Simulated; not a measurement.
A series of calculations on CH$_{7}$NSSi

### Relaxation

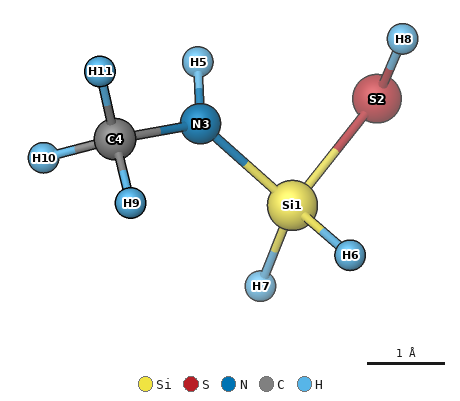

Starting structure of CH₇NSSi. A ball-and-stick model, seen from a free direction.

The run was meant to prepare an end point of a later path (reaction) calculation, from a guessed geometry; whether the relaxed structure still is that end point isn't judged here.

Computed with RKS B3LYP/def2-SVP.

Input
```yaml
crystal:
  periodic: [false, false, false]
  atoms:
    - { symbol: Si, position_ang: [-0.060007, -1.153137, -0.555873] }
    - { symbol: S, position_ang: [1.862264, -2.02031, -0.09411] }
    - { symbol: "N", position_ang: [0.180665, 0.400956, 0.141689] }
    - { symbol: C, position_ang: [-0.677278, 1.564233, 0.239724] }
    - { symbol: H, position_ang: [1.184624, 0.549198, 0.237086] }
    - { symbol: H, position_ang: [-1.250244, -1.840298, 0.025998] }
    - { symbol: H, position_ang: [-0.14452, -1.248115, -2.045882] }
    - { symbol: H, position_ang: [1.691049, -1.909965, 1.243696] }
    - { symbol: H, position_ang: [-1.737373, 1.26228, 0.230136] }
    - { symbol: H, position_ang: [-0.534582, 2.270707, -0.600055] }
    - { symbol: H, position_ang: [-0.514697, 2.124451, 1.177592] }
basis:
  gaussian: { orbitals: def2-SVP }
hamiltonian:
  xc: b3lyp
relax:
  f_tol: 0.03
  max_steps: 50
```

Run as
```bash
dft run input.yaml --threads 2 --pin off --max-ram 3072MiB --backend cpu --events-out ev --progress --plain --runs-dir out
```

> What does the optimiser find from here?

The atom that moves furthest after the best rigid fit is H5 (0.57 Å). Largest moves by element: H 0.57 Å, S 0.43 Å, N 0.28 Å, Si 0.16 Å, C 0.08 Å. Near-neighbour distances that change, for instance: Si1–N3 1.720 → 1.727 Å, Si1–S2 2.159 → 2.163 Å, N3–C4 1.449 → 1.453 Å. Bond angles that change, for instance: S2–Si1–N3 98.7° → 110.7°, Si1–N3–H5 107.9° → 117.8°, N3–Si1–H6 111.7° → 105.6°. Among other motions, groups turn about Si1–N3 by about 30°. After 11 geometry steps the energy has fallen by 0.148 eV. The largest force component goes from 0.53 to 0.02 eV/Å. The run took 19 s on 2 threads of INTEL(R) XEON(R) PLATINUM 8581C CPU @ 2.10GHz (Emerald Rapids) (shared host), peak memory 0.23 GiB.

The structure at the end:

```xyz
11

Si    0.0749   -1.0818   -0.5951
S     1.6795   -2.3634    0.0856
N     0.3219    0.5412   -0.0577
C    -0.7040    1.5087    0.2930
H     1.2478    0.9440   -0.1748
H    -1.2685   -1.4738   -0.0798
H     0.1111   -1.3246   -2.0698
H     1.5328   -2.0599    1.3974
H    -1.6473    0.9882    0.5234
H    -0.9230    2.2348   -0.5149
H    -0.4253    2.0866    1.1927
```

The end point in the same view:

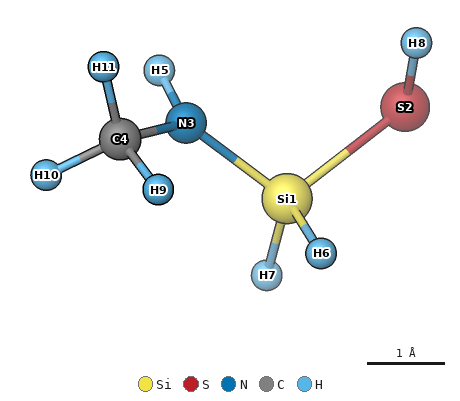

### Relaxation

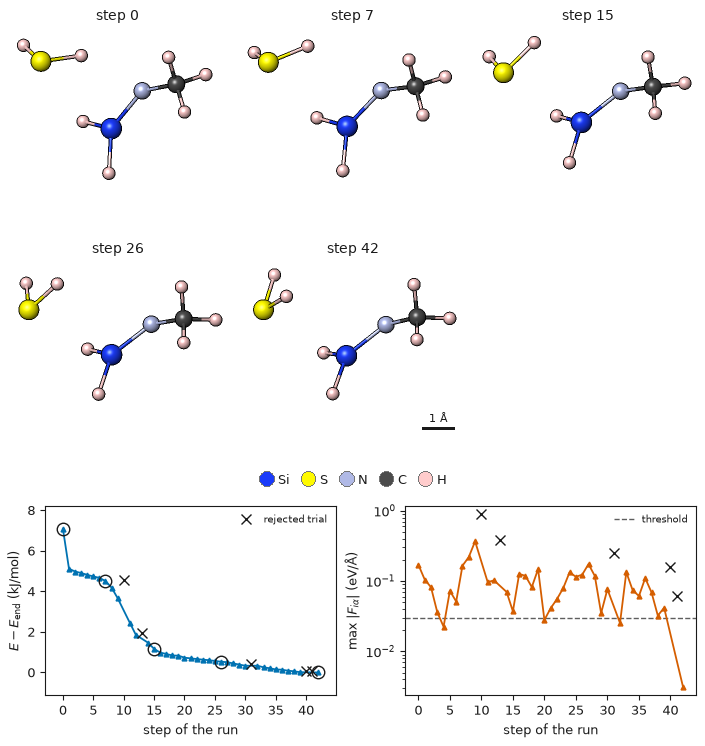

Frames of a relaxation of CH7NSSi, marked on the history of the run. A ball-and-stick model, seen at a tilt.

The run was meant to prepare an end point of a later path (reaction) calculation, from a guessed geometry; whether the relaxed structure still is that end point isn't judged here.

All numbers below come from an electronic-structure code, RKS B3LYP/def2-SVP. Settings: no spin polarisation; force threshold 0.03 eV/Å; at most 50 steps.

Q: Describe the path.

A: After 37 accepted moves (42 points after the start) the energy has fallen by 7.09 kJ/mol. Largest force component: 0.17 eV/Å at the start, 0.0031 eV/Å at the end. The line search rejected the trial steps at points 10, 13, 31, 40, 41 of the run, counted from 0. The forces were under the threshold at step 4 (counted from 0), but the run went on from there. The atom that moves furthest after the best rigid fit is an H atom (1.43 Å). Largest moves by element: H 1.43 Å, S 0.78 Å, N 0.35 Å, C 0.23 Å, Si 0.18 Å. Among the contacts that change: S–Si 3.461 → 3.195 Å. From step 0 to 7: an H atom moves most (0.43 Å), energy −2.58 kJ/mol. From step 7 to 15: an H atom moves most (0.40 Å), energy −3.35 kJ/mol. From step 15 to 26: an H atom moves most (0.48 Å), energy −0.63 kJ/mol. From step 26 to 42: an H atom moves most (0.52 Å), energy −0.53 kJ/mol.

Limits of the set-up: the start holds two separate molecules, 2.3 Å apart at their closest, whose relative position is a soft coordinate and is computed without a dispersion correction.

### Path

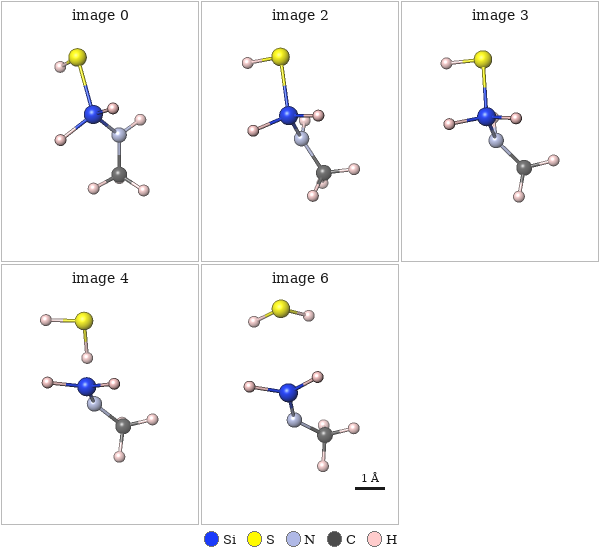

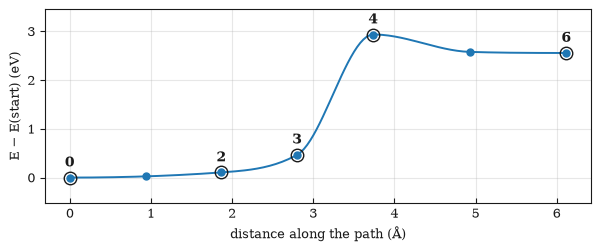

A search for the minimum-energy path of CH7NSSi by the nudged elastic band. Images are numbered from 0 (start) to 6 (end). The picture is a ball-and-stick view, seen from a free direction.

The calculation used RKS B3LYP/def2-SVP. Run with 5 movable images; climbing image; force threshold 0.05 eV/Å; iteration limit 60; starting path through a guess of the saddle point.

Q: Describe the mechanism and the energy profile.

A: Forward barrier 2.94 eV, backward barrier 0.38 eV, with image 4 at the top; the reaction energy is +2.56 eV. Breaking: H–N (1.02 → 3.80 Å), S–Si (2.16 → 3.19 Å). Forming: H–S (3.35 → 1.35 Å). The band converged in 19 iterations. The largest component of the band force went from 3.9 to 0.042 eV/Å. The climbing image converged on the top of the path. Its vibrational analysis gives 2 imaginary modes over 30i cm⁻¹, so it isn't confirmed as a transition state.

The run took 2.2 min on 2 threads of INTEL(R) XEON(R) PLATINUM 8581C CPU @ 2.10GHz (Emerald Rapids), with other jobs on the host, peak memory 0.24 GiB.
